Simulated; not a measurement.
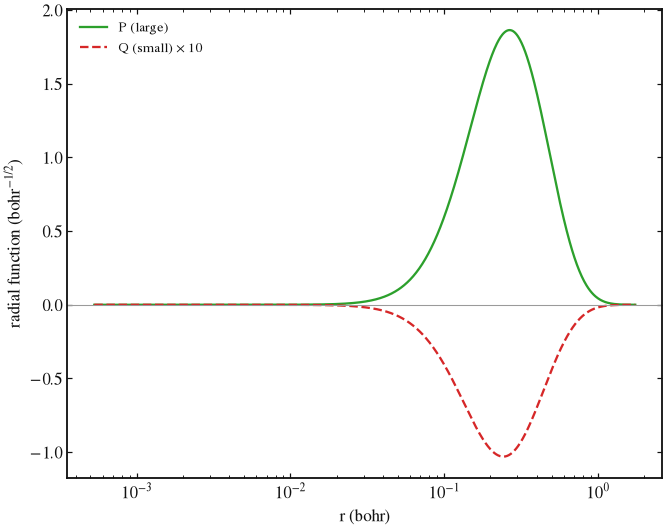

Am with charge +34.3 in the configuration [Kr] 4d10 4f13.7 5s1 (open shells shared over both j by 2j + 1). All numbers are computed, not measured: Dirac Kohn-Sham, PBE, spin-unpolarised, spherical densities, finite nucleus (the in-house radial solver).

The plot shows the large and small radial components of the 4f7/2 spinor.

Question: Describe it and give its main numbers.

Answer: The spinor has κ = −4: the large component has l = 3 and 0 radial nodes, the small one has l = 4. The small component carries 0.28 % of the norm; ⟨r⟩ = 0.321 bohr and the eigenvalue is −1448 eV.

Run time: the run behind this took 0.08 s of wall time on one thread (processor not recorded).
